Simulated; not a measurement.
# Ge: what the fields show

Input file:

```
crystal:
  lattice:
    - [0.0, 2.7514537894, 2.7514537894]
    - [2.7514537894, 0.0, 2.7514537894]
    - [2.7514537894, 2.7514537894, 0.0]
  atoms:
    - { symbol: Ge, position: [0.0, 0.0, 0.0] }
    - { symbol: Ge, position: [0.25, 0.25, 0.25] }
scf:
  occupations: { method: gaussian, width: 0.02 }
output:
  forces: true
  stress: true
  eigenvalues: true
  write_density: true
  write_potential: true
  elf: true
  volumetric_format: npy
hamiltonian:
  xc: lda
basis:
  ecutwfc: 500
kpoints:
  mp_grid: { grid: [12, 12, 12] }
```

Launched as:

```sh
dft run input.yaml --threads 1 --pin off --max-ram 4096MiB --backend cpu --events-out ev --progress --plain --runs-dir out
```

Below, planes, directions and counts refer to the conventional cell (a = 5.50 Å, b = 5.50 Å, c = 5.50 Å, α = 90.00°, β = 90.00°, γ = 90.00°).

Space group Fd-3m; a generated structure, not necessarily the stable one; changed on purpose from its base cell (volume × 0.92); computed pressure about 5 GPa in this cell.

Level of theory: DFT LDA, scalar-relativistic, plane waves, PAW.

In a PAW calculation such maps are meaningful between the atoms, not at the nuclei.

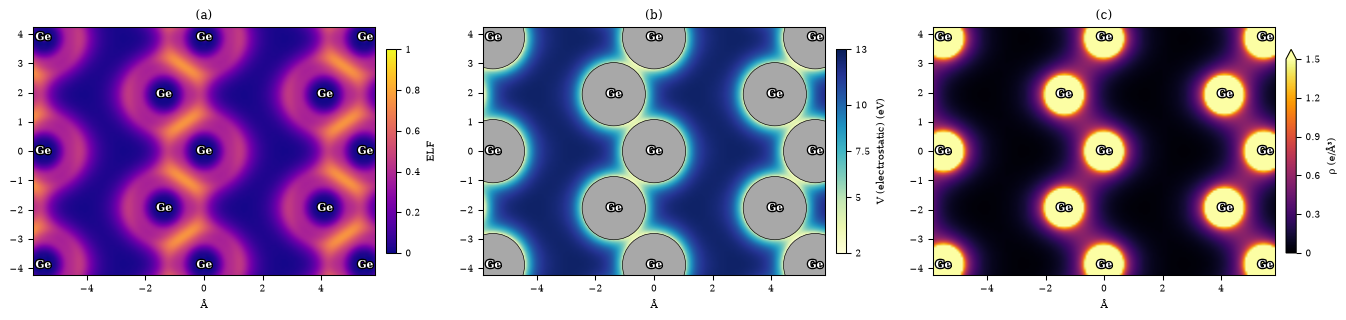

Figure 1. (a) ELF; (b) electrostatic potential energy of an electron; (c) valence electron density on the (101) plane of the conventional cell. Grey discs cover the atomic cores in the potential map.

What does the map show?

Answer. The plane passes through Ge nuclei.
Ge–Ge (2.38 Å): ρ is about 0.56 e/Å³ halfway; the ELF peaks at about 0.75 between the atoms (a covalent bond).
Between the atoms the lowest density in this plane is 0.02 e/Å³.
Outside the cores the potential energy rises away from the atoms and is highest about 2.4 Å from the nearest atoms; its zero is arbitrary.

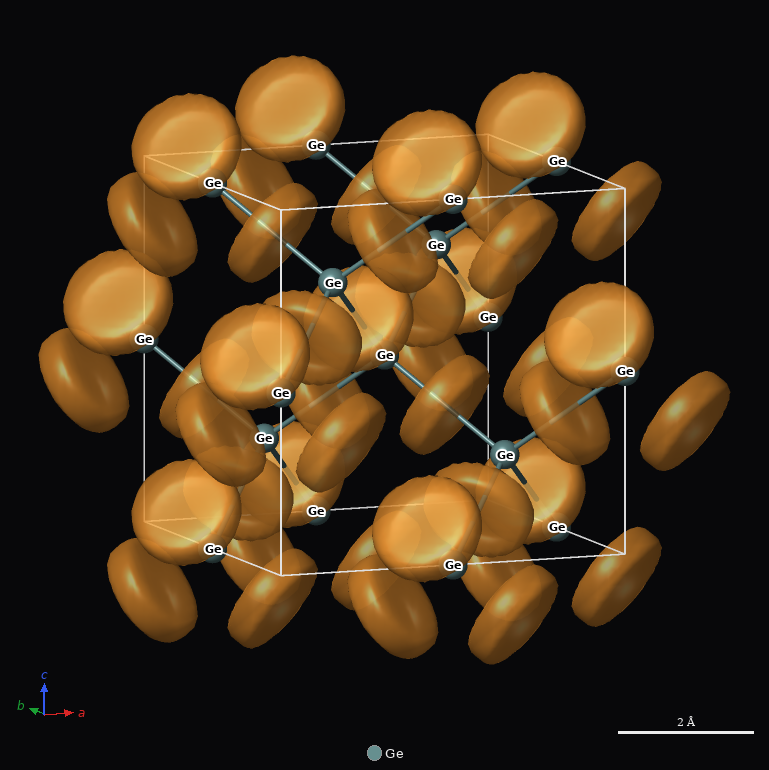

Figure 2. Isosurface of the electron localisation function at 0.55 (orange), seen slightly off an axis. Only the valence region is drawn (cores and ρ < 0.01 e/Å³ removed). Sticks mark near contacts.

Where are the electrons localised?

Answer. The ELF exceeds this value in 16 regions between bonded Ge–Ge atoms (shared pairs), counted in one cell of 8 atoms. Any copies at cell faces, edges or corners count once.

Does the calculation make it a metal, or give it a gap?

Answer. It is gapped, with a Kohn–Sham gap of 0.31 eV on the k-point mesh (the band edges may lie off the mesh, which would make the gap smaller).

Run time: the LDA single point behind this (2 atoms in its input) took 2.9 s (wall time) on one thread of Intel Xeon Platinum 8488C (Sapphire Rapids), with a peak memory of 0.4 GiB. The host was shared, so the time is rough. The program was a development build.
